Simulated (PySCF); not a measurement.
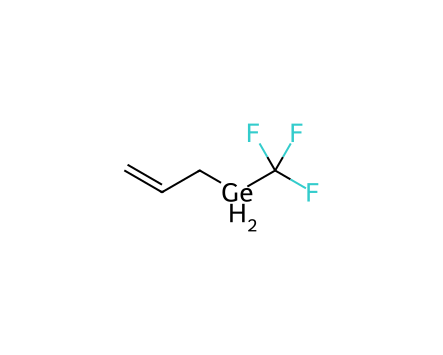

The drawing above gives the connectivity. The computed structure is the end point of a GFN2-xTB optimisation. No frequency run is at hand to confirm it as a minimum.

Describe the 3D structure.

It has 15 atoms: 4 carbon, 7 hydrogen, 3 fluorine and 1 germanium (C4H7F3Ge). SMILES: `C=C[CH2][GeH2][C](F)(F)F`. Among its groups: alkene, C–F bond. This geometry has C1 symmetry. Coordination: 2 C trigonal planar; 2 C tetrahedral; 1 Ge tetrahedral.

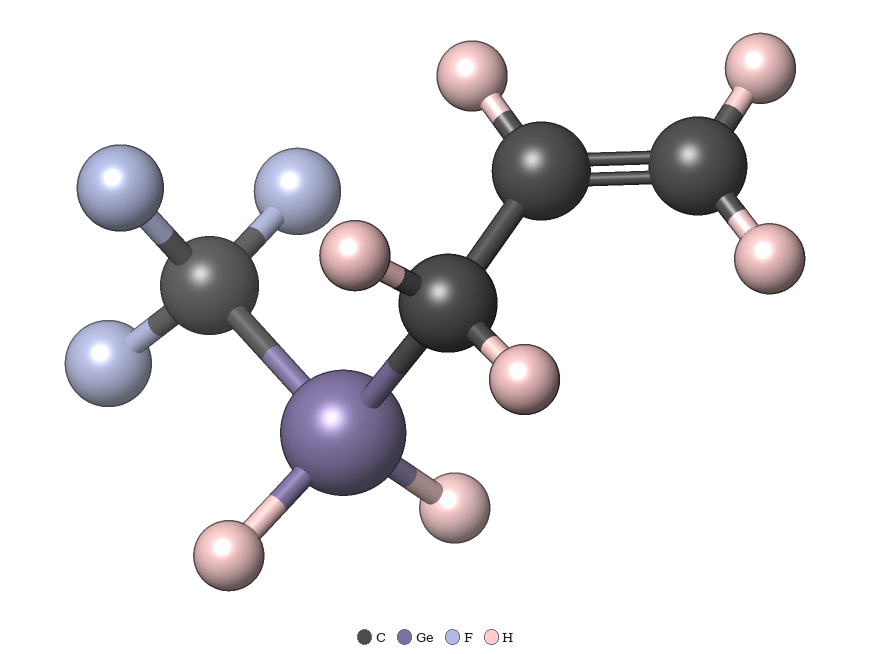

Cost: the PBE0/pcSseg-1 NMR shielding run behind this (15 atoms in its input) took 30 s on one thread (processor not recorded).
